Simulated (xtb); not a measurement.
**C4H5Br (SMILES BrCC1=CC1): GFN1-xTB**

What is the vertical ionisation energy of C4H5Br at GFN1-xTB? 

Program for the calculation: xtb 6.7.1.

13 further runs of the same task are left out: 13 set aside as unsound or not needed.

## (1) The molecule

C4H5Br: 10 atoms, total charge 0, spin state singlet. SMILES: `BrCC1=CC1`. The shape is that of a GFN2-xTB optimisation. This is one conformer, not always the lowest.

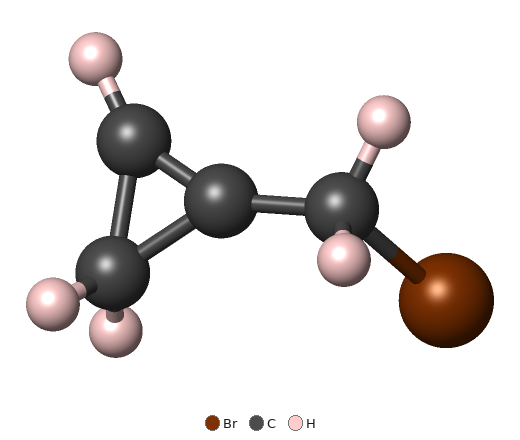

Viewed from a chosen angle; bromine brown, carbon dark grey, hydrogen pink.

## (2) Energy and forces at GFN1-xTB

input.inp

```
$chrg 0
$spin 0
$end
```

coord

```
$coord angs
    -1.4284000     2.1962700     0.6861400  Br
     0.0242200     0.9129800     1.1181800  C
     0.0443100    -0.1672200     0.1465100  C
    -0.1556000    -1.4064700    -0.1973800  C
     0.2890200    -0.4854700    -1.2998000  C
    -0.1820900     0.5607200     2.1287900  H
     0.9390800     1.5056300     1.0893000  H
    -0.4079000    -2.4083500     0.0458800  H
     1.3066300    -0.5428600    -1.6713700  H
    -0.4292600    -0.1652400    -2.0462500  H
$end
```

Started as:

```sh
$ xtb coord --grad --input input.inp --gfn 1 | tee coord.out
```

Standard output:

```text
* xtb version 6.7.1
[...]
          :  # basis functions                  36          :
[...]
          :  # electrons                        28          :
[...]
          :  Hamiltonian                  GFN1-xTB          :
[...]
          :  net charge                          0          :
          :  unpaired electrons                  0          :
[...]
   *** convergence criteria satisfied after 9 iterations ***
[...]
         ::                     SUMMARY                     ::
         :::::::::::::::::::::::::::::::::::::::::::::::::::::
         :: total energy             -14.931938910724 Eh    ::
         :: gradient norm              0.012587832849 Eh/a0 ::
         :: HOMO-LUMO gap              3.951193251538 eV    ::
         ::.................................................::
         :: SCC energy               -15.130459654583 Eh    ::
         :: -> electrostatic           0.003388543817 Eh    ::
         :: repulsion energy           0.202040115107 Eh    ::
         :: dispersion energy         -0.003519371249 Eh    ::
         :: halogen bond corr.         0.000000000000 Eh    ::
         :: add. restraining           0.000000000000 Eh    ::
         :: total charge               0.000000000000 e     ::
         :::::::::::::::::::::::::::::::::::::::::::::::::::::
[...]
        14        2.0000           -0.4186795             -11.3928 (HOMO)
        15                         -0.2734758              -7.4417 (LUMO)
[...]
     #   Z sym  total        # sym  WBO       # sym  WBO       # sym  WBO
 ---------------------------------------------------------------------------
     1  35 Br   1.009 --     2 C    0.912
     2   6 C    3.977 --     3 C    1.069     6 H    0.982     7 H    0.977
                             1 Br   0.912
     3   6 C    3.957 --     4 C    1.907     2 C    1.069     5 C    0.944
     4   6 C    3.959 --     3 C    1.907     8 H    0.973     5 C    0.954
     5   6 C    3.915 --     9 H    0.982    10 H    0.981     4 C    0.954
                             3 C    0.944
     6   1 H    1.015 --     2 C    0.982
     7   1 H    1.017 --     2 C    0.977
     8   1 H    0.998 --     4 C    0.973
     9   1 H    1.011 --     5 C    0.982
    10   1 H    1.011 --     5 C    0.981
 ---------------------------------------------------------------------------
[...]
          | TOTAL ENERGY              -14.931938910724 Eh   |
          | GRADIENT NORM               0.012587832849 Eh/α |
          | HOMO-LUMO GAP               3.951193251538 eV   |
           -------------------------------------------------
[...]
```

Standard error:

```text
normal termination of xtb
```

Run time: 0.088 s. Hardware: 1 thread of AMD EPYC, shared host.

## (3) The doublet cation at the same level

start.xyz

```xyz
10

Br    -1.42840     2.19627     0.68614
C      0.02422     0.91298     1.11818
C      0.04431    -0.16722     0.14651
C     -0.15560    -1.40647    -0.19738
C      0.28902    -0.48547    -1.29980
H     -0.18209     0.56072     2.12879
H      0.93908     1.50563     1.08930
H     -0.40790    -2.40835     0.04588
H      1.30663    -0.54286    -1.67137
H     -0.42926    -0.16524    -2.04625
```

Started as:

```sh
$ xtb start.xyz --json --gfn 1 --grad --chrg 1 --uhf 1 -P 1 > run.log
```

Standard output:

```text
* xtb version 6.7.1
[...]
          :  # basis functions                  36          :
[...]
          :  # electrons                        27          :
[...]
          :  Hamiltonian                  GFN1-xTB          :
[...]
          :  net charge                          1          :
          :  unpaired electrons                  1          :
[...]
   *** convergence criteria satisfied after 19 iterations ***
[...]
         ::                     SUMMARY                     ::
         :::::::::::::::::::::::::::::::::::::::::::::::::::::
         :: total energy             -14.392304184767 Eh    ::
         :: gradient norm              0.087174886551 Eh/a0 ::
         :: HOMO-LUMO gap              3.933808316937 eV    ::
         ::.................................................::
         :: SCC energy               -14.590824928626 Eh    ::
         :: -> electrostatic           0.119088186046 Eh    ::
         :: repulsion energy           0.202040115107 Eh    ::
         :: dispersion energy         -0.003519371249 Eh    ::
         :: halogen bond corr.         0.000000000000 Eh    ::
         :: add. restraining           0.000000000000 Eh    ::
         :: total charge               1.000000000000 e     ::
         :::::::::::::::::::::::::::::::::::::::::::::::::::::
[...]
        14        1.0531           -0.6591670             -17.9368 (HOMO)
        15                         -0.5146023             -14.0030 (LUMO)
[...]
     #   Z sym  total        # sym  WBO       # sym  WBO       # sym  WBO
 ---------------------------------------------------------------------------
     1  35 Br   1.202 --     2 C    0.896     3 C    0.102     4 C    0.102
     2   6 C    3.942 --     3 C    1.107     6 H    0.957     7 H    0.923
                             1 Br   0.896
     3   6 C    3.839 --     4 C    1.572     2 C    1.107     5 C    0.994
                             1 Br   0.102
     4   6 C    3.748 --     3 C    1.572     5 C    1.030     8 H    0.953
                             1 Br   0.102
     5   6 C    3.888 --     4 C    1.030     3 C    0.994    10 H    0.888
                             9 H    0.880
     6   1 H    0.991 --     2 C    0.957
     7   1 H    0.987 --     2 C    0.923
     8   1 H    0.978 --     4 C    0.953
     9   1 H    0.968 --     5 C    0.880
[...]
          | TOTAL ENERGY              -14.392304184767 Eh   |
          | GRADIENT NORM               0.087174886551 Eh/α |
          | HOMO-LUMO GAP               3.933808316937 eV   |
           -------------------------------------------------
[...]
```

Standard error:

```text
normal termination of xtb
```

It took 0.095 s on 1 thread of AMD EPYC, shared host.

## (4) Summary of results

At GFN1-xTB:

| quantity | value |
| --- | --- |
| singlet C4H5Br: total energy | -14.93194 Eh |
| singlet C4H5Br: dipole moment | 1.77 D |
| singlet C4H5Br: HOMO energy | -11.39 eV |
| singlet C4H5Br: LUMO energy | -7.44 eV |
| singlet C4H5Br: HOMO–LUMO gap | 3.95 eV |
| singlet C4H5Br: dispersion energy | -9.24 kJ/mol |
| singlet C4H5Br: largest force on an atom | 0.390 eV/Å |
| doublet cation: total energy | -14.39230 Eh |
| doublet cation: HOMO energy (partly filled) | -17.94 eV |
| doublet cation: LUMO energy | -14.00 eV |
| doublet cation: dispersion energy | -9.24 kJ/mol |
| doublet cation: largest force on an atom | 3.049 eV/Å |
| vertical ionisation energy (to the doublet cation) | 14.684 eV |

What this shows: Removing an electron at fixed nuclei costs 14.68 eV (339 kcal/mol). The largest force (singlet C4H5Br) is 0.39 eV/Å: the shape isn't a stationary point for this species at this level. xTB total energies overstate such differences by several eV unless an empirical shift is taken off; none is applied here.
